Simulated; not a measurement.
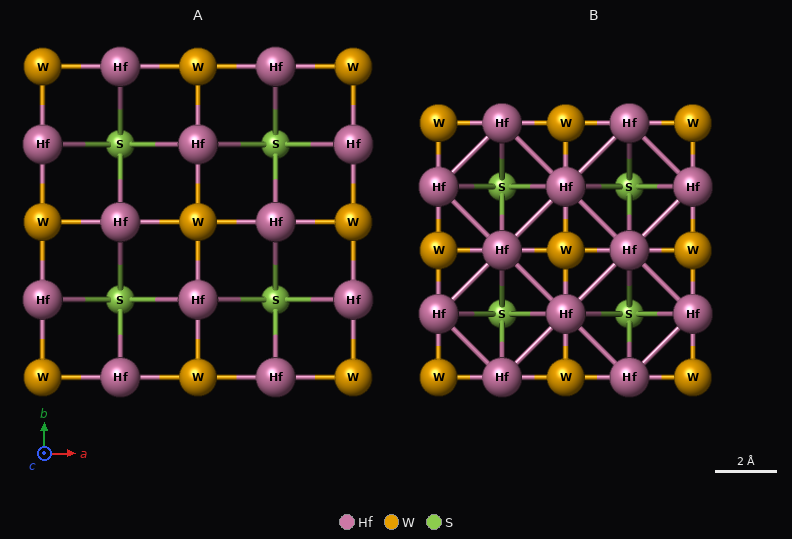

Two geometries of solid Hf$_{2}$WS$_{2}$ (a generated structure, set up in P4/mmm) (coarse preliminary run), drawn at one scale. One is the start of a relaxation, the other its converged end. Style: ball-and-stick. Shown: the cell of the calculation, repeated 2 × 2 × 1 with one cell outlined, along the c axis.

These are results of an electronic-structure code, DFT PBE, scalar-relativistic, plane waves, PAW, not measurements. Set-up: plane-wave cutoff 420 eV; k-point mesh 4 × 4 × 4; occupations gaussian; smearing width 0.1 eV; no spin polarisation; cell and atoms relaxed; force threshold 0.04 eV/Å; at most 70 steps.

**Which geometry has the lower energy?**

Structure A is the relaxed one. The energy falls by 11.093 eV per cell of the calculation in 9 accepted moves (11 points after the start). All forces vanish by symmetry, so only the cell relaxes. Pressure: 46.66 GPa at the start and 0.02 GPa at the end. At 2 points the geometry stayed and the basis and grid were re-selected for the new cell (energy shift of 0.121 eV per cell of the calculation at most each time). The atoms keep their places relative to the cell (all moves are under 0.005 Å). Cell: a = b 4.230 → 5.170 Å (+22.2 %), c 5.604 → 4.410 Å (−21.3 %). Volume +17.5 %. Some distances before and after: Hf–Hf 2.991 → 3.656 Å, S–W 2.802 → 2.205 Å, Hf–W 2.115 → 2.585 Å, Hf–S 3.511 → 3.398 Å. The space group stays P4/mmm (No. 123). Cost: 67 s on 1 thread of AMD EPYC 7R43 64-Core Processor (Zen 3), on a shared host, peak memory 0.5 GiB.

Limits of the set-up: the k-point mesh may be coarse for a cell with partly filled bands.
